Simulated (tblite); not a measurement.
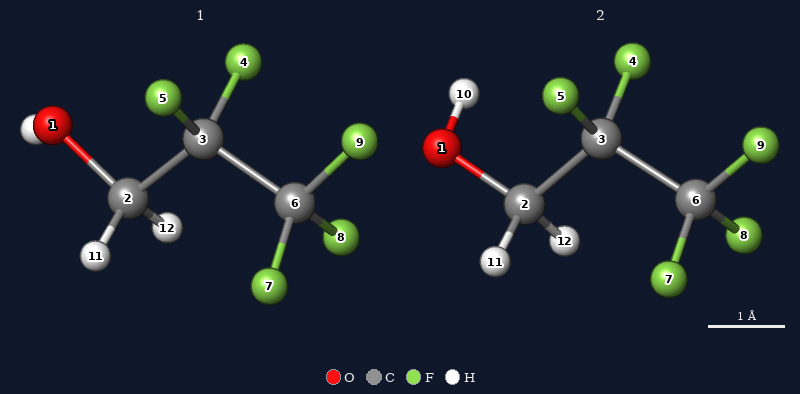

Two geometries of C3H3F5O, drawn at one scale. One is the start of a relaxation, the other its converged end. The picture is a ball-and-stick view, seen at a tilt.

The calculation used GFN2-xTB geometry optimisation, gas phase (tblite 0.8.0). 

Which one is relaxed?

Structure 2 is the relaxed one. The largest move after the best rigid fit is that of H10, 0.67 Å. By element the largest moves are H 0.67 Å, O 0.34 Å, F 0.17 Å, C 0.09 Å. Some distances before and after: C6–F9 1.373 → 1.326 Å, O1–C2 1.430 → 1.388 Å, C6–F8 1.377 → 1.336 Å, C6–F7 1.369 → 1.335 Å. Among the angles between lasting bonds that change: O1–C2–C3 104.0° → 111.9°, C3–C6–F9 107.0° → 112.8°, H11–C2–H12 115.1° → 109.6°. Among other motions, groups turn about O1–C2 by about 75°. After 49 geometry steps the energy has fallen by 40.6 kJ/mol. The run took 0.19 s on 1 thread of Arm Neoverse V2 (shared host).
